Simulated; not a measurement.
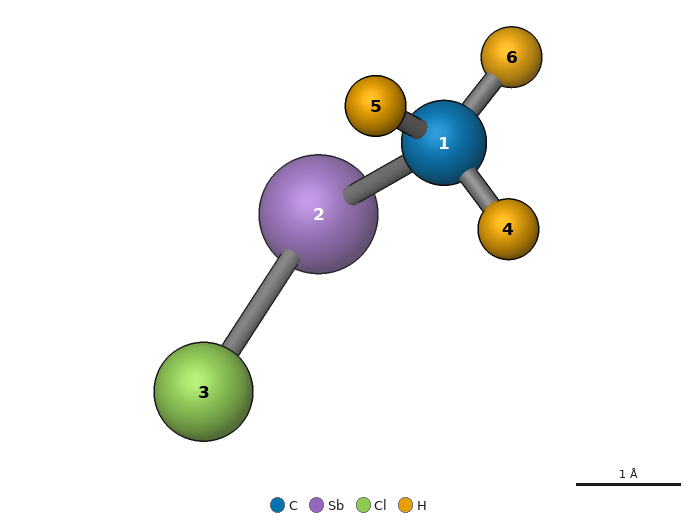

The view is orthographic, and the bar gives the scale. The species is neutral and a spin doublet. Computed geometry: PBE-D4/def2-SVP optimisation. No frequency run is at hand to confirm it as a minimum.

Write Cartesian coordinates in Å in the frame of the picture: x to the right, y up, z towards the viewer, origin at the mean of the atomic positions.

```xyz
6
CH3ClSb
C    0.49   0.46   0.21
Sb  -0.73  -0.23  -1.48
Cl  -1.84  -1.95  -0.21
H    1.11  -0.38   0.58
H   -0.17   0.81   1.02
H    1.14   1.29  -0.13
```

Run time: the calculation behind this (6 atoms in its input) took 10 s of wall time on 2 threads (processor not recorded). The program was a development build.
